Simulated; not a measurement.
# Ir(100) / 4.5 Å vacuum / Pd(100): current against voltage

Wanted: I(V), the biased transmission and the potential profile of Ir(100) / 4.5 Å vacuum / Pd(100).

Method: plane-wave DFT, LDA, PAW files; density and current solved under bias between two reservoirs (Landauer), atoms on ideal sites; PAW set soft_1, in the first sound run; inputs show where later runs differ.

## Step 1: Starting point

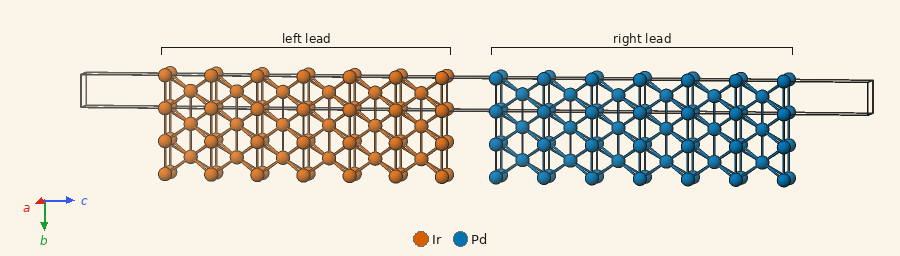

Start, viewed from the side, with the c axis across the page; iridium orange, palladium blue. 1×3×1 cells are drawn. Some periodic images of atoms are drawn too.

The cell holds 26 atoms: 13 Ir and 13 Pd. Cell: a = 2.715 Å, b = 2.715 Å, c = 65.492 Å, α = 90.0°, β = 90.0°, γ = 90.0°. It derives from Ir and Pd. Regions: left lead, 13 atoms (13 Ir); right lead, 13 atoms (13 Pd). Vacuum lies along c.

## Step 2: Current against voltage

The density is solved on a 7×7 mesh with one point along the slab's normal, since vacuum closes the cell; the transmission takes a finer 16×16 mesh, because tunnelling weighs small parts of the zone. The current is taken at 300 K, and the energy step of 0.036 eV resolves that Fermi function; the density is filled with the wider smearing of 0.1 eV, which the coarser mesh needs. The outer part of each lead acts as a reservoir. Both signs of the bias are run because the two electrodes differ.

The input, input.yaml:

```yaml
crystal:
  lattice:
    - [2.7148657757, 0.0, 0.0]
    - [0.0, 2.7148657757, 0.0]
    - [0.0, 0.0, 65.4919609702]
  atoms:
    - { symbol: Ir, position: [0.0, 0.0, 0.1068833472] }
    - { symbol: Ir, position: [0.5, 0.5, 0.1361953417] }
    - { symbol: Ir, position: [0.0, 0.0, 0.1655073362] }
    - { symbol: Ir, position: [0.5, 0.5, 0.1948193307] }
    - { symbol: Ir, position: [0.0, 0.0, 0.2241313252] }
    - { symbol: Ir, position: [0.5, 0.5, 0.2534433197] }
    - { symbol: Ir, position: [0.0, 0.0, 0.2827553142] }
    - { symbol: Ir, position: [0.5, 0.5, 0.3120673087] }
    - { symbol: Ir, position: [0.0, 0.0, 0.3413793032] }
    - { symbol: Ir, position: [0.5, 0.5, 0.3706912977] }
    - { symbol: Ir, position: [0.0, 0.0, 0.4000032922] }
    - { symbol: Ir, position: [0.5, 0.5, 0.4293152867] }
    - { symbol: Ir, position: [0.0, 0.0, 0.4586272812] }
    - { symbol: Pd, position: [0.0, 0.0, 0.5273380044] }
    - { symbol: Pd, position: [0.5, 0.5, 0.5578195584] }
    - { symbol: Pd, position: [0.0, 0.0, 0.5883011124] }
    - { symbol: Pd, position: [0.5, 0.5, 0.6187826665] }
    - { symbol: Pd, position: [0.0, 0.0, 0.6492642205] }
    - { symbol: Pd, position: [0.5, 0.5, 0.6797457746] }
    - { symbol: Pd, position: [0.0, 0.0, 0.7102273286] }
    - { symbol: Pd, position: [0.5, 0.5, 0.7407088826] }
    - { symbol: Pd, position: [0.0, 0.0, 0.7711904367] }
    - { symbol: Pd, position: [0.5, 0.5, 0.8016719907] }
    - { symbol: Pd, position: [0.0, 0.0, 0.8321535448] }
    - { symbol: Pd, position: [0.5, 0.5, 0.8626350988] }
    - { symbol: Pd, position: [0.0, 0.0, 0.8931166528] }
kpoints:
  mp_grid: { grid: [7, 7, 1] }
hamiltonian:
  xc: lda
  pseudopotentials: { kind: paw, paw: { folder: soft_1 }, xc_functional: pbe }
scf:
  occupations: { method: fermi_dirac, width: 0.1 }
  max_iter: 80
output:
  current_voltage:
    leads: [[5, 7], [18, 20]]
    bias: [0.5, -0.5, 1.0, -1.0]
    kmesh: [16, 16]
    de: 0.036
    electrode_ends: [12, 13]
  write_potential: true
  write_density: true
  volumetric_format: npy
  elf: true
```

Command:

```console
> dft run input.yaml --threads 4 --pin off --max-ram 15360MiB --backend cpu --events-out ev --progress --plain --runs-dir out
```

Numbers of over 12 decimals in the logs are rounded to 6 here.

Log:

```text
Engine: dft, aarch64-unknown-linux-gnu
Pseudopotentials: kind: paw
Pseudopotential: Ir, paw, valence charge 17, recommended cutoff 420 eV (normal), soft_1/Ir.paw
Pseudopotential: Pd, paw, valence charge 18, recommended cutoff 420 eV (normal), soft_1/Pd.paw
Functional definition: SPW92
  exchange = slater_x
  correlation = pw_c
Crystal: 26 atoms, lattice volume = 482.708 Å³
Basis set: ecut = 420 eV, 9623 PW (Γ)
Bands: 273, of which v1, the nominal top of the filled ones, is band 228 counted from 1 (227 counted from 0)
Symmetry: 8 space group operations
Space group: P4mm (ITA 99), of the structure as read, at distance tolerance 7.8e-5 Å
k-points: 10 of 49
Non-local potential: Ir, projectors of the file, l = 0: 3, l = 1: 2, l = 2: 2, l = 3: 1
Non-local potential: Pd, projectors of the file, l = 0: 2, l = 1: 2, l = 2: 2, l = 3: 1
PAW form: soft (Blöchl's): semilocal exchange-correlation on the pseudo side does not see the compensation charge
PAW frozen core: Ir, regenerated for the run's functional, and the local potential with it (the file was generated under x = pbe(κ = 0.804, μ = 0.219515), c = pbe(β = 0.066725))
PAW frozen core: Pd, regenerated for the run's functional, and the local potential with it (the file was generated under x = pbe(κ = 0.804, μ = 0.219515), c = pbe(β = 0.066725))
PAW one-centre angular grid: Ir, 590 points (default); XC on 64 Gauss nodes
PAW one-centre angular grid: Pd, 590 points (default); XC on 64 Gauss nodes
Initial wavefunctions: pseudopotential atomic-orbital guess
Functional: x = slater, c = lda
SCF iter   1: F=—  HF=-240703.609678 eV  |F-HF|=—  |Δ(HF+E_count)|=         —  Δρ=2.98e-1  dr2=6.91e4  ethr=3.10e-3  ⟨swp⟩=6.8  Hψ=10757  notcnv=0  defer=54
preconditioner: auto → LDOS  [metal: Δε(μ)=0.007 eV  Ē_g=7.592 eV  σ=0.100 eV  W_gap=0.02  n_scr=172 (ndim 8)  ℏωp=26.6 eV  f_vac=0.198  D(μ)=24.81/eV (n_scr^D=226)  β→1.0]
SCF iter   2: F=—  HF=-240836.565900 eV  |F-HF|=—  |Δ(HF+E_count)|=    1.33e2  Δρ=3.08e-1  dr2=8.11e4  ethr=3.10e-3  ⟨swp⟩=4.7  Hψ=7543  notcnv=0  defer=119
SCF iter   3: F=—  HF=-240663.159386 eV  |F-HF|=—  |Δ(HF+E_count)|=    1.73e2  Δρ=1.61e-1  dr2=1.90e4  ethr=3.10e-3  ⟨swp⟩=4.3  Hψ=6715  notcnv=0  defer=133
SCF iter   4: F=—  HF=-240621.658507 eV  |F-HF|=—  |Δ(HF+E_count)|=    4.15e1  Δρ=6.85e-2  dr2=4.83e3  ethr=3.10e-3  ⟨swp⟩=2.9  Hψ=5569  notcnv=0  defer=138
SCF iter   5: F=—  HF=-240615.238722 eV  |F-HF|=—  |Δ(HF+E_count)|=    6.42e0  Δρ=1.73e-2  dr2=8.82e1  ethr=3.10e-3  ⟨swp⟩=1.6  Hψ=3150  notcnv=0  defer=149
SCF iter   6: F=—  HF=-240614.948451 eV  |F-HF|=—  |Δ(HF+E_count)|=   2.90e-1  Δρ=7.14e-3  dr2=4.14e0  ethr=3.10e-3  ⟨swp⟩=1.1  Hψ=3142  notcnv=0  defer=156
SCF iter   7: F=—  HF=-240614.899650 eV  |F-HF|=—  |Δ(HF+E_count)|=   4.88e-2  Δρ=3.14e-3  dr2=1.98e0  ethr=9.09e-4  ⟨swp⟩=2.2  Hψ=3132  notcnv=0  defer=166
SCF iter   8: F=—  HF=-240614.889292 eV  |F-HF|=—  |Δ(HF+E_count)|=   1.04e-2  Δρ=3.18e-3  dr2=8.54e0  ethr=4.34e-4  ⟨swp⟩=2.0  Hψ=3128  notcnv=0  defer=166  recentre
SCF iter   9: F=—  HF=-240614.887364 eV  |F-HF|=—  |Δ(HF+E_count)|=   1.93e-3  Δρ=2.38e-3  dr2=5.36e0  ethr=4.34e-4  ⟨swp⟩=1.6  Hψ=2594  notcnv=0  defer=166
SCF iter  10: F=—  HF=-240614.883039 eV  |F-HF|=—  |Δ(HF+E_count)|=   4.32e-3  Δρ=7.05e-4  dr2=3.62e-1  ethr=4.34e-4  ⟨swp⟩=1.9  Hψ=3145  notcnv=0  defer=169
SCF iter  11: F=—  HF=-240614.880171 eV  |F-HF|=—  |Δ(HF+E_count)|=   2.87e-3  Δρ=1.66e-4  dr2=1.38e-3  ethr=7.96e-5  ⟨swp⟩=1.9  Hψ=3313  notcnv=0  defer=169
SCF iter  12: F=—  HF=-240614.879962 eV  |F-HF|=—  |Δ(HF+E_count)|=   2.09e-4  Δρ=9.02e-5  dr2=7.18e-4  ethr=3.04e-7  ⟨swp⟩=2.0  Hψ=3398  notcnv=0  defer=169
SCF iter  13: F=—  HF=-240614.879961 eV  |F-HF|=—  |Δ(HF+E_count)|=   4.33e-7  Δρ=4.88e-5  dr2=1.12e-4  ethr=1.58e-7  ⟨swp⟩=1.3  Hψ=2582  notcnv=0  defer=169
SCF iter  14: F=—  HF=-240614.879949 eV  |F-HF|=—  |Δ(HF+E_count)|=   1.27e-5  Δρ=1.67e-5  dr2=4.35e-6  ethr=2.46e-8  ⟨swp⟩=1.5  Hψ=2774  notcnv=0  defer=169
SCF iter  15: F=—  HF=-240614.880334 eV  |F-HF|=—  |Δ(HF+E_count)|=   3.85e-4  Δρ=3.38e-6  dr2=2.14e-7  ethr=9.56e-10  ⟨swp⟩=2.1  Hψ=3874  notcnv=0  defer=171
SCF iter  16: F=-240614.880334 eV  HF=-240614.880334 eV  |F-HF|=5.69e-8  |Δ(HF+E_count)|=   3.26e-9  Δρ=1.64e-6  dr2=5.97e-8  ethr=2.20e-11  ⟨swp⟩=12.8  Hψ=9757  notcnv=0
SCF 1 converged in 16 iterations: F = -240614.880334 eV  dr2 = 5.97e-8
  greatest PAW one-centre occupation: 1.000 electrons in one spin orbital (limit 2), on the Ir atom at site 11 (counted from 0), in its partial waves of l = 0
bias +0 V, iteration  1: dr2 5.62e-1 eV, mean Fermi level 16.0767 eV
bias +0 V, iteration  2: dr2 1.38e-2 eV, mean Fermi level 16.0764 eV
bias +0 V, iteration  3: dr2 4.79e-3 eV, mean Fermi level 16.0789 eV
bias +0 V, iteration  4: dr2 9.22e-4 eV, mean Fermi level 16.0772 eV
bias +0 V, iteration  5: dr2 2.00e-4 eV, mean Fermi level 16.0779 eV
bias +0 V, iteration  6: dr2 4.00e-5 eV, mean Fermi level 16.0780 eV
bias +0 V, iteration  7: dr2 7.84e-6 eV, mean Fermi level 16.0780 eV
bias +0 V, iteration  8: dr2 3.14e-6 eV, mean Fermi level 16.0780 eV
bias +0 V, iteration  9: dr2 2.48e-7 eV, mean Fermi level 16.0780 eV
bias +0 V, iteration 10: dr2 6.90e-8 eV, mean Fermi level 16.0780 eV
bias +0.5 V, iteration  1: dr2 1.56e3 eV, mean Fermi level 16.1809 eV
bias +0.5 V, iteration  2: dr2 4.35e1 eV, mean Fermi level 16.1117 eV
bias +0.5 V, iteration  3: dr2 1.97e0 eV, mean Fermi level 16.0913 eV
bias +0.5 V, iteration  4: dr2 6.89e-2 eV, mean Fermi level 16.0888 eV
bias +0.5 V, iteration  5: dr2 2.47e-4 eV, mean Fermi level 16.0875 eV
bias +0.5 V, iteration  6: dr2 3.23e-4 eV, mean Fermi level 16.0874 eV
bias +0.5 V, iteration  7: dr2 3.48e-4 eV, mean Fermi level 16.0886 eV
bias +0.5 V, iteration  8: dr2 1.01e-5 eV, mean Fermi level 16.0877 eV
bias +0.5 V, iteration  9: dr2 5.40e-6 eV, mean Fermi level 16.0878 eV
bias +0.5 V, iteration 10: dr2 2.17e-7 eV, mean Fermi level 16.0877 eV
bias +0.5 V, iteration 11: dr2 1.17e-7 eV, mean Fermi level 16.0877 eV
bias +0.5 V, iteration 12: dr2 1.76e-8 eV, mean Fermi level 16.0877 eV
bias -0.5 V, iteration  1: dr2 6.05e-1 eV, mean Fermi level 16.0719 eV
bias -0.5 V, iteration  2: dr2 1.15e-1 eV, mean Fermi level 16.0736 eV
bias -0.5 V, iteration  3: dr2 1.13e-2 eV, mean Fermi level 16.0726 eV
bias -0.5 V, iteration  4: dr2 6.74e-4 eV, mean Fermi level 16.0732 eV
bias -0.5 V, iteration  5: dr2 1.18e-4 eV, mean Fermi level 16.0732 eV
bias -0.5 V, iteration  6: dr2 6.34e-5 eV, mean Fermi level 16.0731 eV
bias -0.5 V, iteration  7: dr2 2.32e-6 eV, mean Fermi level 16.0731 eV
bias -0.5 V, iteration  8: dr2 5.59e-7 eV, mean Fermi level 16.0732 eV
bias -0.5 V, iteration  9: dr2 1.78e-7 eV, mean Fermi level 16.0732 eV
bias -0.5 V, iteration 10: dr2 3.31e-8 eV, mean Fermi level 16.0732 eV
bias +1 V, iteration  1: dr2 2.84e0 eV, mean Fermi level 16.0991 eV
bias +1 V, iteration  2: dr2 4.60e0 eV, mean Fermi level 16.0971 eV
bias +1 V, iteration  3: dr2 2.69e0 eV, mean Fermi level 16.0990 eV
bias +1 V, iteration  4: dr2 6.38e-1 eV, mean Fermi level 16.1002 eV
bias +1 V, iteration  5: dr2 9.03e-2 eV, mean Fermi level 16.1001 eV
bias +1 V, iteration  6: dr2 1.15e-2 eV, mean Fermi level 16.0993 eV
bias +1 V, iteration  7: dr2 5.46e-3 eV, mean Fermi level 16.0987 eV
bias +1 V, iteration  8: dr2 3.23e-3 eV, mean Fermi level 16.0988 eV
[...]
bias +1 V, iteration 16: dr2 4.11e-8 eV, mean Fermi level 16.0988 eV
bias -1 V, iteration  1: dr2 4.98e0 eV, mean Fermi level 16.0683 eV
bias -1 V, iteration  2: dr2 2.15e0 eV, mean Fermi level 16.0708 eV
bias -1 V, iteration  3: dr2 3.77e-1 eV, mean Fermi level 16.0685 eV
bias -1 V, iteration  4: dr2 3.61e-2 eV, mean Fermi level 16.0699 eV
bias -1 V, iteration  5: dr2 3.23e-3 eV, mean Fermi level 16.0701 eV
bias -1 V, iteration  6: dr2 3.28e-4 eV, mean Fermi level 16.0699 eV
bias -1 V, iteration  7: dr2 8.59e-5 eV, mean Fermi level 16.0700 eV
bias -1 V, iteration  8: dr2 2.47e-5 eV, mean Fermi level 16.0702 eV
bias -1 V, iteration  9: dr2 7.13e-6 eV, mean Fermi level 16.0702 eV
bias -1 V, iteration 10: dr2 2.83e-7 eV, mean Fermi level 16.0701 eV
bias -1 V, iteration 11: dr2 3.10e-8 eV, mean Fermi level 16.0701 eV
transmission: 194 of 1935 steps passed
transmission: 387 of 1935 steps passed
[...]
transmission: 1980 of 1980 steps passed
WARN: The output density's exchange-correlation potential varies sharply where the density is thin. Do not read a vacuum level from v_tot or v_xc, or from such a field of the output density. On a cell that repeats whose density bears no net charge and no dipole along the vacuum's axis use v_es (v_loc + v_h of the components); under efield.dipole_correction with no amplitude use v_es + v_field, which holds any externa [...]
SCF converged after 16 iterations
Free energy (F): -240614.880334 eV
Harris-Foulkes:  -240614.880334 eV  (|F-HF|=5.69e-8)
Internal energy: -240613.678526 eV  (E = F + TS)
E sigma→0 (E₀):  -240614.279430 eV
Entropy (-TS):   -1.201807 eV (-46.223 meV/atom)
Fermi energy:    16.074143 eV
--- Per-component energies (eV) ---
  E_band       = -5825.771950
  E_kinetic    = 12846.552928
  E_local      = -826474.994007  (includes V_loc(G=0)·N_el)
  E_nonlocal   = 7451.743940
  E_hartree    = 407625.510836
  E_xc         = -4764.101958
  E_vxc        = -5603.836783  (∫ρ·V_xc dr)
  E_paw        = -164800.723178  (= ΣΔE_a)
  E_vpaw       = -9296.201027  (= ΣTr[D̂ρ^β])
  E_aug_tail   = 0.006859  (compensation charges beyond the density's cutoff)
  E_ewald      = 327488.124628
  E_core_change = 14.201426  (= ΣΔE_core)
  E_smearing   = -1.201807  (= −TS)
  E_closure    = 0.000000  (closes the sum)
  Σ components = -240614.880334   (vs F -240614.880334, Δ=0.00e0)
--- Band table (eV; the first three rows and the last of 10) ---
  k-point 0: bands = [... 224 lower, 15.7087, 15.7434, 15.7434, 15.7770, 15.8083, 15.9093, 15.9835, 15.9938, ... 41 higher]
  k-point 1: bands = [... 224 lower, 15.3798, 15.4693, 15.5565, 15.5722, 15.6528, 15.6973, 15.7068, 15.7170, ... 41 higher]
  k-point 2: bands = [... 224 lower, 15.5530, 15.6025, 15.6403, 15.6559, 15.6568, 15.6934, 15.8224, 15.8457, ... 41 higher]
  k-point 9: bands = [... 224 lower, 17.0566, 17.0576, 17.0651, 17.0732, 17.0919, 17.1267, 17.2115, 17.3210, ... 41 higher]
--- Current–voltage curve ---
  leads      : [5, 7] from 7.00 to 30.04 and [18, 20] from 34.54 to 58.49 Å, reservoirs outside 21.66 and 43.25
  electrodes : end at 30.04 and 34.54 Å
  density    : 310 bands, filled at a thermal energy of 1.000e-1 eV; current at 300 K
  bias (V)   current (A)   every other point   every other energy   edges, levels   drop (V)   electrons moved   misfit (meV)   iterations
        +0      0.0000e0            0.0000e0             0.0000e0        0.0000e0     +0.000            0.00e0           48.6   10
      +0.5     6.0028e-6           6.0177e-6            5.9903e-6       1.3358e-8     +0.461           7.19e-3           49.4   12
      -0.5    -7.6558e-6          -6.4120e-6           -7.6698e-6       2.0884e-7     -0.464          -8.14e-3           50.9   10
        +1     1.2140e-5           1.2158e-5            1.2128e-5       4.7326e-8     +0.917           1.34e-2           49.0   16
        -1    -1.4462e-5          -1.3285e-5           -1.4465e-5       2.6952e-7     -0.923          -1.60e-2           60.2   11
  At 0 V the conductance is 1.2102e-5 S, 1.6420e14 S/m².
```

Wall time 29 min (4 threads of Arm Neoverse V1, shared host); peak memory 3.9 GiB.

This step gave:

```yaml
free_energy: -240614.8803 eV
energy_at_zero_smearing: -240614.2794 eV
fermi_energy: 16.07 eV
conductance_at_0_v: 1.64e14 S/m²
conductance_at_0_v_per_cell: 0.1562 G₀
current_at_0p5_v: 6.00e-6 A
voltage_drop_at_0p5_v: 0.4614 V
current_at_minus_0p5_v: -7.66e-6 A
voltage_drop_at_minus_0p5_v: -0.4636 V
current_at_1_v: 1.21e-5 A
voltage_drop_at_1_v: 0.9172 V
current_at_minus_1_v: -1.45e-5 A
voltage_drop_at_minus_1_v: -0.9233 V
cell_area: 7.370 Å²
i_v_at_the_lowest_positive_bias_per_cell: 0.1549 G₀
```

Cell area 7.370 Å². The current through one cell, I by bias:

| bias (V) | current through one cell, I (μA) |
| --- | --- |
| -1.000 | -14.5 |
| -0.500 | -7.66 |
| 0.000 | 0 |
| 0.500 | 6.00 |
| 1.000 | 12.1 |

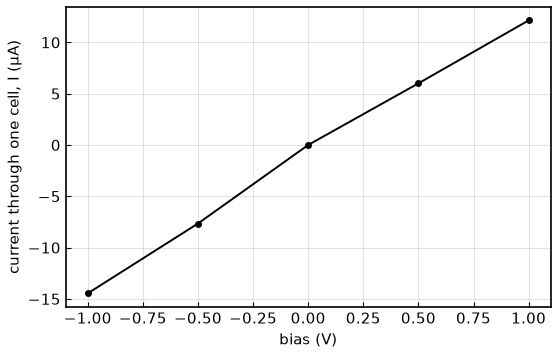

Current through one cell, I against bias.

Curves for up to five of the biases; the window between the two Fermi levels is ±V/2. The transmission per spin, zone mean by energy, zero at the mean Fermi level; read off at these points:

```csv
energy (eV),0 V,0.5 V,-0.5 V,1 V,-1 V
-0.70,-,-,-,0.175,0.151
-0.60,-,-,-,0.180,0.164
-0.54,-,0.221,0.245,0.226,0.193
-0.50,-,0.220,0.228,0.191,0.195
-0.40,-,0.185,0.271,0.171,0.182
-0.30,-,0.182,0.251,0.181,0.199
-0.25,0.199,0.170,0.219,0.164,0.198
-0.20,0.198,0.161,0.208,0.149,0.201
-0.18,0.206,0.163,0.203,0.144,0.197
-0.10,0.187,0.159,0.236,0.148,0.210
-0.07,0.198,0.146,0.218,0.150,0.208
0.00,0.152,0.158,0.200,0.150,0.177
0.10,0.145,0.157,0.186,0.152,0.218
0.14,0.147,0.151,0.179,0.146,0.213
0.20,0.146,0.129,0.168,0.153,0.194
0.30,-,0.142,0.138,0.153,0.164
0.40,-,0.144,0.137,0.136,0.150
0.47,-,0.157,0.133,0.139,0.145
0.50,-,0.141,0.126,0.144,0.129
0.60,-,-,-,0.151,0.129
0.68,-,-,-,0.165,0.127
0.70,-,-,-,0.156,0.127
```

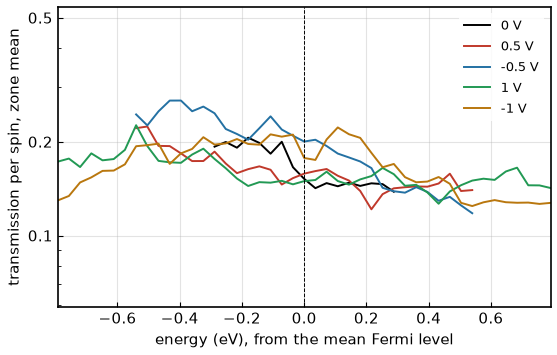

Transmission per spin, zone mean against energy.

Open channels of the leads at 0 V, zone mean against energy, zero at the Fermi level:

```csv
energy (eV),channels left,channels right
-0.288,1.77,2.27
-0.252,1.91,2.36
-0.216,1.86,2.09
-0.180,1.98,2.19
-0.144,2,2.15
-0.108,2.02,1.96
-0.072,2.14,1.75
-0.036,2.09,1.69
0.000,2.06,1.50
0.036,2.09,1.16
0.072,2.12,1.00
0.108,2.06,0.926
0.144,2.03,0.840
0.180,2.02,0.777
0.216,2.12,0.793
0.252,2.12,0.707
0.288,1.98,0.660
```

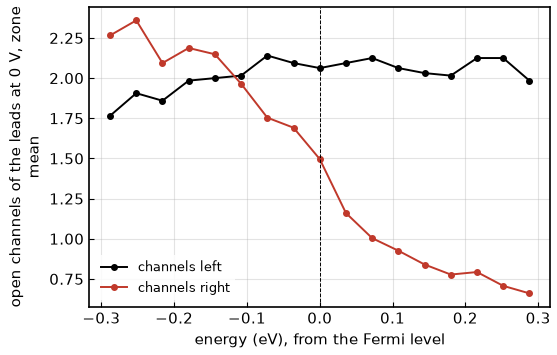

Open channels of the leads at 0 V, zone mean, plotted against energy.

Table of Hartree potential energy less that at 0 V, planar mean by z:

```
z (Å)  0.5 V (eV)  -0.5 V (eV)  1 V (eV)  -1 V (eV)
    5       0.235       -0.232     0.475     -0.461
   10       0.259       -0.253     0.520     -0.505
   15       0.254       -0.246     0.509     -0.490
   20       0.239       -0.234     0.476     -0.465
   25       0.217       -0.227     0.433     -0.454
   30       0.204       -0.222     0.409     -0.460
   35      -0.225        0.223    -0.457      0.440
   40      -0.231        0.232    -0.462      0.462
   45      -0.232        0.232    -0.463      0.463
   50      -0.234        0.239    -0.468      0.480
   55      -0.240        0.244    -0.478      0.491
   60      -0.229        0.233    -0.455      0.470
   65     -0.0112       0.0137   -0.0159     0.0334
```

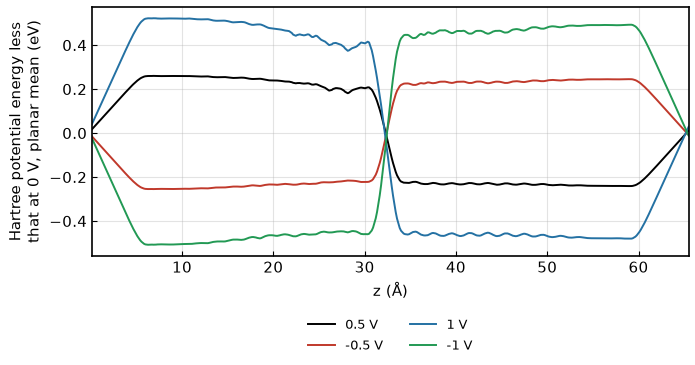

Hartree potential energy less that at 0 V, planar mean, plotted against z.

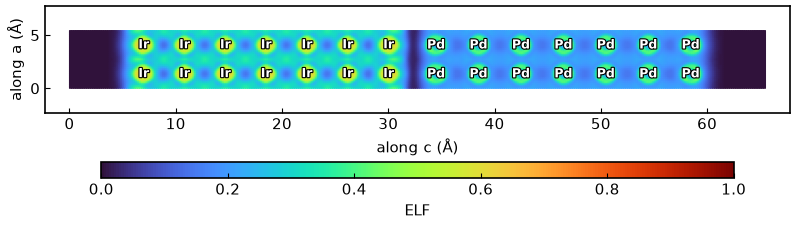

ELF in the ca plane at fractional y = 0.000, with atoms of Ir and Pd within 0.2 Å of it. It is the smooth field of the valence electrons, not physical close to the nuclei. The map starts off the cell's origin, so that atoms lie inside it.

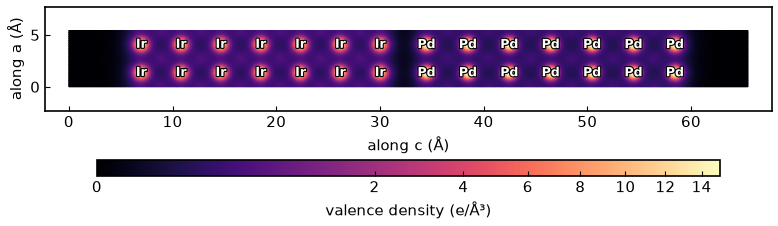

Valence density in the ca plane at fractional y = 0.000, with atoms of Ir and Pd within 0.2 Å of it. It is the smooth field of the valence electrons, not physical close to the nuclei. The map starts off the cell's origin, so that atoms lie inside it. The colour scale is stretched toward low values.

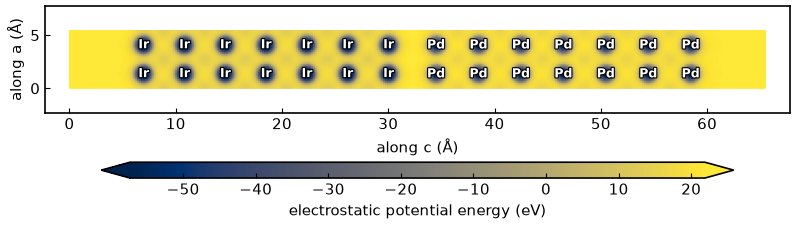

Electrostatic potential energy in the ca plane at fractional y = 0.000, with atoms of Ir and Pd within 0.2 Å of it. With pseudopotentials it is smooth inside the atoms' cores, unlike the true potential. The map starts off the cell's origin, so that atoms lie inside it.

The biased cycles converged, and the potential of a lead differs from one period to the next by at most 60 meV, more than the few hundredths of an eV wanted.

By hand: at 1 V the transmission averages 0.155 per spin between −V/2 and V/2, so I ≈ G0 T V = 7.748×10⁻⁵ S × 0.155 × 1 V = 1.2e-5 A, against 1.2e-5 A from the program's sum.

(Part 1 of 2 ends here.)

[Logs are printed without paths, hosts, clocks, repeated set-up lines and the standing remarks that a program may print on its own settings, such as how far it seeks lower states.]

[Hosts, paths, dates, database ids (printed as entryN), source tags and the programs' standing remarks are cut or masked in the printed files.]
